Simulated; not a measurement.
**CoSi6: single-point calculation**

- system: CoSi6 (Pm-3m, 7 atoms in the cell)
- method: DFT PBE, scalar-relativistic, plane waves, PAW, spin-polarised

The structure was made by a generator, so it may or may not be a known phase. Figures and captions count atoms from 1; the log counts them from 0 in places.

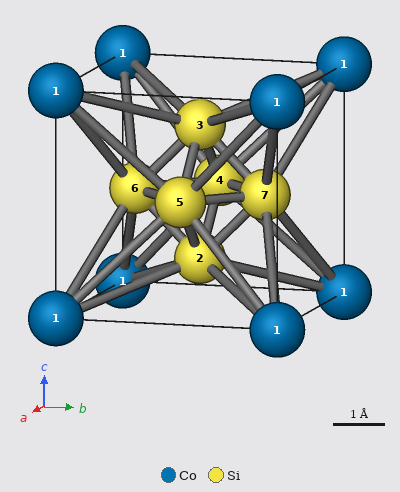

Fig. 1: The structure as given in the input (ball-and-stick view of the cell of the calculation, seen slightly off an axis; atoms are numbered from 1 in the order of the input).

## Input
```yaml
crystal:
  lattice:
    - [4.53838514, 0.0, 0.0]
    - [0.0, 4.53838514, 0.0]
    - [0.0, 0.0, 4.53838514]
  atoms:
    - { symbol: Co, position: [0.0, 0.0, 0.0], spin: 3.0 }
    - { symbol: Si, position: [0.5, 0.5, 0.207] }
    - { symbol: Si, position: [0.5, 0.5, 0.793] }
    - { symbol: Si, position: [0.207, 0.5, 0.5] }
    - { symbol: Si, position: [0.793, 0.5, 0.5] }
    - { symbol: Si, position: [0.5, 0.207, 0.5] }
    - { symbol: Si, position: [0.5, 0.793, 0.5] }
basis:
  ecutwfc: 420
kpoints:
  mp_grid: { grid: [4, 4, 4] }
hamiltonian:
  xc: pbe
scf:
  occupations: { method: gaussian, width: 0.1 }
  lower_state_search: "off"
output:
  forces: true
  stress: true
  eigenvalues: true
  populations: true
magnetization:
  spin_polarized: true
```

Machine: 1 thread of Arm Neoverse V1, 24 GiB of memory available, shared host.

Launched with:
```bash
dft run input.yaml --threads 1 --pin off --max-ram 2048MiB --backend cpu --events-out ev --progress --plain --runs-dir out
```

## Output
```
Engine: dft, aarch64-unknown-linux-gnu
Pseudopotentials: kind: paw
Pseudopotential: Co, paw, valence charge 17, recommended cutoff 420 eV (normal), Co.paw
Pseudopotential: Si, paw, valence charge 4, recommended cutoff 420 eV (normal), Si.paw
Functional definition: PBE
  parameter kappa = 0.804
  parameter beta = 0.06672455060314922
  exchange = pbe_x(kappa = kappa, mu = beta*pi^2/3)
  correlation = pbe_c(beta = beta)
Crystal: 7 atoms, lattice volume = 93.477 Å³
Basis set: ecut = 420 eV, 1839 PW (Γ), exchange–correlation on 64×64×64 points (8 copies of the dense FFT grid, shifted against one another)
Bands: 29, of which v1, the nominal top of the filled ones, is band 21 counted from 1 (20 counted from 0)
Symmetry: 48 space group operations
Space group: Pm-3m (ITA 221), of the structure as read, at distance tolerance 4.5e-5 Å
Magnetic group: BNS 221.92 (UNI 1594), of the structure as read, at distance tolerance 4.5e-5 Å
k-points: 10 of 64
Non-local potential: Co, projectors of the file, l = 0: 3, l = 1: 2, l = 2: 3, l = 3: 1
Non-local potential: Si, projectors of the file, l = 0: 2, l = 1: 2, l = 2: 2
PAW form: soft (Blöchl's): semilocal exchange-correlation on the pseudo side does not see the compensation charge
PAW one-centre angular grid: Co, 590 points (default); XC on 64 Gauss nodes
PAW one-centre angular grid: Si, 110 points (default); XC on 64 Gauss nodes
Initial density: superposition of atomic densities (chi_scale 0.1, normalization cell)
Starting moments: Σ|m| = 3 μB on 1 of 7 sites
Initial wavefunctions: pseudopotential atomic-orbital guess
Functional: x = pbe(κ = 0.804, μ = 0.2195149727645171), c = pbe(β = 0.06672455060314922)
SCF iter   1: F=—  HF=-8915.873878 eV  |F-HF|=—  |Δ(HF+E_count)|=         —  Δρ=1.66e-1 (↑6.40e-2 ↓1.66e-1)  dr2=7.73e1  dr2_m=4.07e0  M=4.333 μB ∫|m|=4.432 μB  β_m=0.30  ethr=3.10e-3  ⟨swp⟩=9.8  Hψ=3695  notcnv=0
preconditioner: auto → Kerker (q_TF=auto, 2.378 Å⁻¹)  [metal: Δε(μ)=0.037 eV  Ē_g=8.186 eV  σ=0.100 eV  W_gap=0.20  n_scr=18 (ndim 8)  ℏωp=21.4 eV  f_vac=0.000  D(μ)=6.50/eV (n_scr^D=80)]
spin=Collinear: Kerker preconditioning applied to the charge; magnetization (m = ρ↑ − ρ↓) channel mixes plain (no charge-response kernel on spin).
SCF iter   2: F=—  HF=-8916.447844 eV  |F-HF|=—  |Δ(HF+E_count)|=   5.74e-1  Δρ=3.23e-1 (↑5.19e-2 ↓3.23e-1)  dr2=8.92e1  dr2_m=1.88e1  M=0.353 μB ∫|m|=0.356 μB  β_m=0.30  ethr=3.10e-3  ⟨swp⟩=3.8  Hψ=1576  notcnv=0  defer=48
SCF iter   3: F=—  HF=-8909.380653 eV  |F-HF|=—  |Δ(HF+E_count)|=    7.07e0  Δρ=1.16e-1 (↑5.34e-2 ↓1.16e-1)  dr2=4.09e1  dr2_m=1.10e0  M=3.819 μB ∫|m|=4.155 μB  β_m=0.30  ethr=3.10e-3  ⟨swp⟩=3.4  Hψ=1493  notcnv=0  defer=49
SCF iter   4: F=—  HF=-8905.799149 eV  |F-HF|=—  |Δ(HF+E_count)|=    3.58e0  Δρ=1.68e-1 (↑4.52e-2 ↓1.68e-1)  dr2=1.67e1  dr2_m=9.54e0  M=0.907 μB ∫|m|=1.455 μB  β_m=0.30  ethr=3.10e-3  ⟨swp⟩=4.3  Hψ=1453  notcnv=0  defer=42
SCF iter   5: F=—  HF=-8905.313427 eV  |F-HF|=—  |Δ(HF+E_count)|=   4.86e-1  Δρ=5.11e-2 (↑5.11e-2 ↓3.94e-2)  dr2=2.43e-1  dr2_m=1.73e0  M=2.139 μB ∫|m|=2.697 μB  β_m=0.30  ethr=3.10e-3  ⟨swp⟩=2.2  Hψ=842  notcnv=0  defer=49
Mixer restart at iter 5: flushing history
spin-set hold released at iteration 5 (the charge has settled, or the pull on large starting moments outlasts its swing): the magnetisation degrees of freedom join the quasi-Newton model from the next iteration; the mixer history was flushed
SCF iter   6: F=—  HF=-8905.580010 eV  |F-HF|=—  |Δ(HF+E_count)|=   2.67e-1  Δρ=1.08e-1 (↑3.43e-2 ↓1.08e-1)  dr2=5.57e0  dr2_m=4.31e0  M=1.307 μB ∫|m|=1.881 μB  β_m=0.60  ethr=5.93e-4  ⟨swp⟩=2.0  Hψ=767  notcnv=0  defer=52  recentre
SCF iter   7: F=—  HF=-8906.401726 eV  |F-HF|=—  |Δ(HF+E_count)|=   8.22e-1  Δρ=1.75e-1 (↑1.67e-2 ↓1.75e-1)  dr2=2.43e1  dr2_m=7.62e0  M=0.699 μB ∫|m|=1.046 μB  β_m=0.75  ethr=5.93e-4  ⟨swp⟩=2.0  Hψ=1035  notcnv=0  defer=47
SCF iter   8: F=—  HF=-8908.219511 eV  |F-HF|=—  |Δ(HF+E_count)|=    1.82e0  Δρ=2.15e-1 (↑6.34e-2 ↓2.15e-1)  dr2=6.75e1  dr2_m=5.14e0  M=3.594 μB ∫|m|=4.275 μB  β_m=0.32  ethr=5.93e-4  ⟨swp⟩=3.8  Hψ=1346  notcnv=0  defer=49
SCF iter   9: F=—  HF=-8905.690073 eV  |F-HF|=—  |Δ(HF+E_count)|=    2.53e0  Δρ=3.39e-2 (↑5.85e-3 ↓3.39e-2)  dr2=1.11e0  dr2_m=1.87e-1  M=1.680 μB ∫|m|=2.387 μB  β_m=0.45  ethr=5.93e-4  ⟨swp⟩=3.1  Hψ=1380  notcnv=0  defer=46
SCF iter  10: F=—  HF=-8905.667041 eV  |F-HF|=—  |Δ(HF+E_count)|=   2.30e-2  Δρ=4.38e-3 (↑1.35e-3 ↓4.38e-3)  dr2=3.51e-2  dr2_m=4.35e-3  M=1.415 μB ∫|m|=2.123 μB  β_m=0.58  ethr=5.93e-4  ⟨swp⟩=2.0  Hψ=871  notcnv=0  defer=47
SCF iter  11: F=—  HF=-8905.677585 eV  |F-HF|=—  |Δ(HF+E_count)|=   1.05e-2  Δρ=1.27e-2 (↑2.00e-3 ↓1.27e-2)  dr2=1.76e-1  dr2_m=2.62e-2  M=1.596 μB ∫|m|=2.296 μB  β_m=0.69  ethr=8.56e-5  ⟨swp⟩=2.0  Hψ=644  notcnv=0  defer=43  recentre
SCF iter  12: F=—  HF=-8905.687324 eV  |F-HF|=—  |Δ(HF+E_count)|=   9.74e-3  Δρ=1.49e-2 (↑1.63e-3 ↓1.49e-2)  dr2=2.08e-1  dr2_m=4.07e-2  M=1.394 μB ∫|m|=2.094 μB  β_m=0.85  ethr=8.56e-5  ⟨swp⟩=2.0  Hψ=882  notcnv=0  defer=42
SCF iter  13: F=—  HF=-8905.684635 eV  |F-HF|=—  |Δ(HF+E_count)|=   2.69e-3  Δρ=1.15e-3 (↑6.53e-4 ↓1.15e-3)  dr2=5.89e-4  dr2_m=3.49e-4  M=1.470 μB ∫|m|=2.198 μB  β_m=0.92  ethr=8.56e-5  ⟨swp⟩=2.0  Hψ=874  notcnv=0  defer=42
SCF iter  14: F=—  HF=-8905.684628 eV  |F-HF|=—  |Δ(HF+E_count)|=   6.57e-6  Δρ=1.60e-3 (↑7.90e-4 ↓1.60e-3)  dr2=4.87e-4  dr2_m=9.75e-4  M=1.476 μB ∫|m|=2.185 μB  β_m=0.92  ethr=1.44e-6  ⟨swp⟩=2.6  Hψ=977  notcnv=0  defer=42
SCF iter  15: F=—  HF=-8905.685592 eV  |F-HF|=—  |Δ(HF+E_count)|=   9.64e-4  Δρ=6.80e-4 (↑1.78e-4 ↓6.80e-4)  dr2=3.51e-4  dr2_m=7.33e-5  M=1.474 μB ∫|m|=2.196 μB  β_m=0.96  ethr=1.19e-6  ⟨swp⟩=2.0  Hψ=951  notcnv=0  defer=42
SCF iter  16: F=—  HF=-8905.685507 eV  |F-HF|=—  |Δ(HF+E_count)|=   8.43e-5  Δρ=1.43e-3 (↑1.40e-4 ↓1.43e-3)  dr2=1.54e-3  dr2_m=4.80e-4  M=1.486 μB ∫|m|=2.199 μB  β_m=0.80  ethr=8.55e-7  ⟨swp⟩=2.0  Hψ=945  notcnv=0  defer=42  recentre
SCF iter  17: F=—  HF=-8905.685740 eV  |F-HF|=—  |Δ(HF+E_count)|=   2.33e-4  Δρ=2.09e-4 (↑2.42e-5 ↓2.09e-4)  dr2=3.25e-5  dr2_m=8.99e-6  M=1.472 μB ∫|m|=2.191 μB  β_m=0.90  ethr=8.55e-7  ⟨swp⟩=2.0  Hψ=969  notcnv=0  defer=42
SCF iter  18: F=—  HF=-8905.685837 eV  |F-HF|=—  |Δ(HF+E_count)|=   9.64e-5  Δρ=1.03e-4 (↑1.12e-5 ↓1.03e-4)  dr2=1.05e-5  dr2_m=2.08e-6  M=1.473 μB ∫|m|=2.191 μB  β_m=0.90  ethr=7.94e-8  ⟨swp⟩=1.4  Hψ=644  notcnv=0  defer=42
SCF iter  19: F=—  HF=-8905.685837 eV  |F-HF|=—  |Δ(HF+E_count)|=   3.76e-7  Δρ=7.32e-6 (↑1.23e-6 ↓7.32e-6)  dr2=4.33e-8  dr2_m=9.60e-9  M=1.474 μB ∫|m|=2.192 μB  β_m=0.95  ethr=2.56e-8  ⟨swp⟩=1.4  Hψ=542  notcnv=0  defer=42
SCF iter  20: F=-8905.685837 eV  HF=-8905.685837 eV  |F-HF|=7.79e-10  |Δ(HF+E_count)|=   1.38e-8  Δρ=1.71e-6 (↑7.77e-7 ↓1.71e-6)  dr2=1.75e-9  dr2_m=1.10e-9  M=1.474 μB ∫|m|=2.192 μB  ethr=1.06e-10  ⟨swp⟩=9.0  Hψ=2644  notcnv=0
SCF 1 converged in 20 iterations: F = -8905.685837 eV  dr2 = 1.75e-9
  greatest PAW one-centre occupation: 1.003 electrons in one spin orbital (limit 2), on the Co atom at site 0 (counted from 0), in its partial waves of l = 1
```

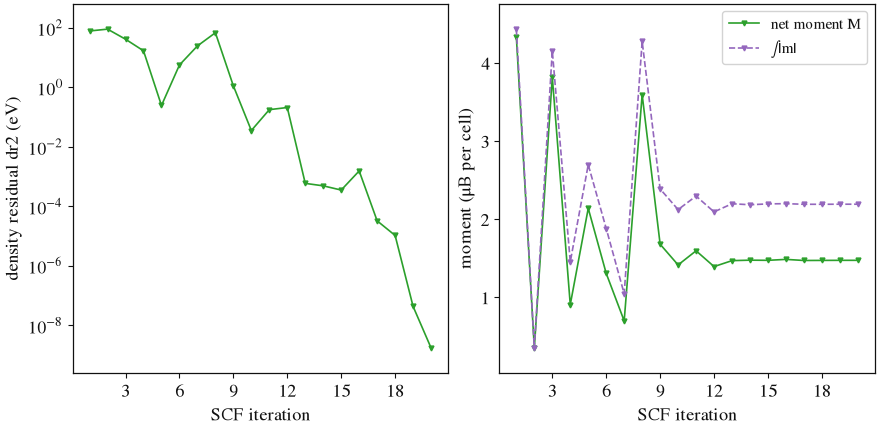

Fig. 2: Convergence of the self-consistent field: density residual dr2 and magnetic moment against the SCF iteration. The residual falls unevenly and jumps up by a factor of two or more 5 times on the way down. The net moment goes from 4.3 to 1.5 μB per cell, with excursions between 0.4 and 4.3 on the way.

```
SCF converged after 20 iterations
Magnetization: 1.4738 μB (21.2369 up, 19.7631 down)
Absolute magnetization: 2.1940 μB (∫|ρ↑−ρ↓|, with the PAW one-centre terms)
Spin contamination: 0.2638 ħ² per cell (⟨S²⟩ above its minimum at these occupations)
Per-site moments (μB) at R_I (Å): [(1.8237623920939794, 1.3793193299472983), (-0.007965468833213333, 0.7750427222834998), (-0.007965468833213288, 0.7750427222834998), (-0.007965468833213342, 0.7750427222834998), (-0.007965468833213352, 0.7750427222834998), (-0.007965468833213274, 0.7750427222834998), (-0.007965468833213274, 0.7750427222834998)]
Free energy (F): -8905.685837 eV
Harris-Foulkes:  -8905.685837 eV  (|F-HF|=7.79e-10)
Internal energy: -8905.664537 eV  (E = F + TS)
E sigma→0 (E₀):  -8905.675187 eV
Entropy (-TS):   -0.021300 eV (-3.043 meV/atom)
Fermi energy:    11.640774 eV
--- Per-component energies (eV) ---
  E_band       = -258.557106
  E_kinetic    = 789.421103
  E_local      = -4513.929918  (includes V_loc(G=0)·N_el)
  E_nonlocal   = 671.054751
  E_hartree    = 1922.929769
  E_xc         = -523.399265
  E_vxc        = -527.035863  (∫ρ·V_xc dr)
  E_paw        = -4608.526213  (= ΣΔE_a)
  E_vpaw       = -523.929410  (= ΣTr[D̂ρ^β])
  E_aug_tail   = 0.000035  (compensation charges beyond the density's cutoff)
  E_ewald      = -2643.214799
  E_smearing   = -0.021300  (= −TS)
  E_closure    = 0.000000  (closes the sum)
  Σ components = -8905.685837   (vs F -8905.685837, Δ=0.00e0)
--- Forces (eV/Å), atoms counted from 1 ---
  atom   1  Co     0.00000000    -0.00000000    -0.00000000
  atom   2  Si     0.00000000     0.00000000   -15.48111507
  atom   3  Si     0.00000000     0.00000000    15.48111507
  atom   4  Si   -15.48111507     0.00000000     0.00000000
  atom   5  Si    15.48111507    -0.00000000     0.00000000
  atom   6  Si    -0.00000000   -15.48111507     0.00000000
  atom   7  Si     0.00000000    15.48111507     0.00000000
  max |Σ_I F_I| component: 3.55e-15 eV/Å
--- Stress (GPa, compression-positive) ---
      150.097129      -0.000000       0.000000
       -0.000000     150.097129       0.000000
        0.000000       0.000000     150.097129
  P = ⅓ Tr σ = 150.0971 GPa (1500.971 kbar)
--- Band table (eV; the first three rows and the last of 20) ---
  k-point 0 ↑: bands = ["-83.8205", "-47.1361", "-47.1361", "-47.1361", "-7.7226", "0.9104", "0.9104", "0.9104", "1.7640", "2.9397", "2.9397", "7.4136", "7.4136", "7.4136", "9.8728", "9.8728", "9.8728", "9.9599", "9.9599", "11.0796", "11.0796", "11.0796", "11.6383", "11.9535", "11.9535", "11.9535", "15.4081", "15.4081", "16.4091"]
  k-point 1 ↑: bands = ["-83.8204", "-47.1361", "-47.1361", "-47.1361", "-7.6061", "-0.6239", "1.0282", "1.0282", "2.1645", "3.0335", "4.9284", "6.5724", "6.5724", "7.5378", "9.3111", "9.6401", "9.6401", "9.7299", "9.9366", "10.0856", "11.1301", "11.7208", "11.7208", "13.2310", "13.5093", "13.5093", "14.1930", "15.8468", "16.3475"]
  k-point 2 ↑: bands = ["-83.8205", "-47.1362", "-47.1361", "-47.1361", "-7.4782", "-1.4281", "1.1601", "1.1601", "2.2883", "3.1347", "5.9395", "5.9395", "7.0301", "7.6835", "8.7942", "9.2749", "9.4958", "9.4958", "9.5622", "10.1129", "11.1498", "11.4423", "12.1849", "12.1849", "14.1863", "15.4113", "16.0055", "16.0055", "16.8973"]
  k-point 9 ↓: bands = ["-81.8177", "-45.1738", "-45.1738", "-45.1738", "-7.0219", "-0.9755", "-0.9755", "-0.9755", "4.3754", "4.3754", "4.3754", "7.2078", "7.2078", "7.2078", "9.2818", "9.5020", "11.4011", "11.4011", "11.6625", "11.6625", "11.6625", "14.4038", "14.4038", "14.9000", "14.9000", "14.9000", "15.3209", "15.3209", "15.3209"]
--- Löwdin populations: 7 sites ---
  site symbol       q [e]    m [muB]
     0     Co     16.8085     1.8512
     1     Si      3.8372    -0.0490
     2     Si      3.8372    -0.0490
     3     Si      3.8372    -0.0490
     4     Si      3.8372    -0.0490
     5     Si      3.8372    -0.0490
     6     Si      3.8372    -0.0490
  spilling = 0.028494 (of n_electrons = 41.000000)
```

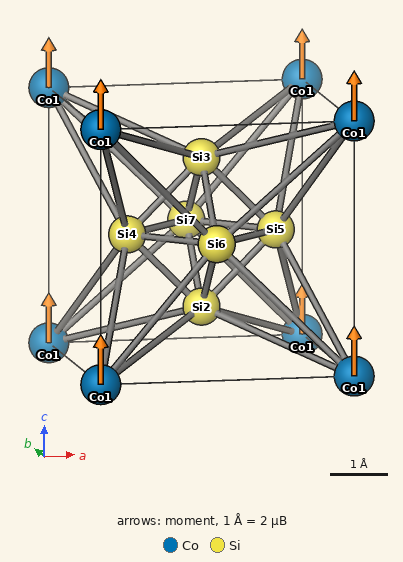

Fig. 3: Magnetic moments of the sites as orange arrows (ball-and-stick view of the cell of the calculation, seen slightly off an axis; atoms are numbered from 1 in the order of the input); small moments hardly show. The run is collinear, so the axis drawn is arbitrary. Site moments: Co1 (1.82 μB). They are counted near the atoms and needn't add up to the moment of the cell.

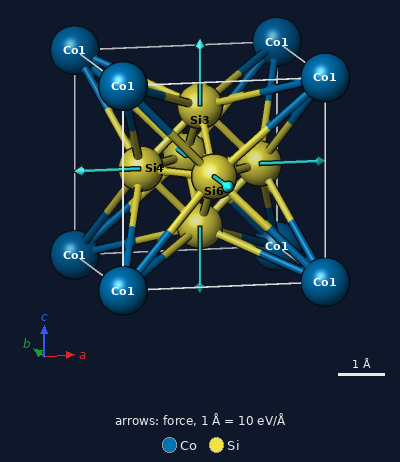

Fig. 4: Forces on the atoms as teal arrows (ball-and-stick view of the cell of the calculation, seen slightly off an axis; atoms are numbered from 1 in the order of the input). The largest act on all 6 Si atoms (15.48 eV/Å). The geometry is not a stationary point of this energy.

## Key numbers

| quantity | value |
| --- | --- |
| outcome | converged |
| space group (tolerance 0.01 Å) | Pm-3m (221) |
| electrons treated | 41 |
| free energy | −8905.6858 eV |
| Fermi energy | 11.641 eV |
| gap on the k-point mesh | none (metallic) |
| net moment of the cell | 1.47 μB |
| integrated absolute moment | 2.19 μB |
| pressure | 150.10 GPa |
| largest force (length of the vector) | 15.481 eV/Å |
| wall time | 8.1 s |
| peak memory | 0.36 GiB |

## Notes

The cell is under a pressure of 150 GPa at this level, so it is not at its equilibrium volume.
